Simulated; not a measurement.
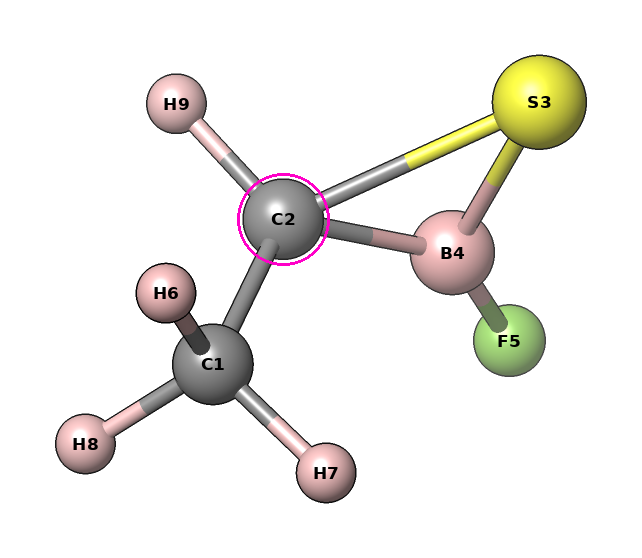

Atoms fade into the background with distance from the viewer. Circles mark the stereogenic atoms. The computed structure is the end point of a PBE-D4/def2-SVP optimisation. No frequency run is at hand to confirm it as a minimum.

**What are the Cahn–Ingold–Prelog descriptors?**

C2: S (priorities S3 > C1 > B4 > H9).

The run behind this (9 atoms in its input) took 15 s on 2 threads of Arm Neoverse V1. The host was shared, and the program was a development build.
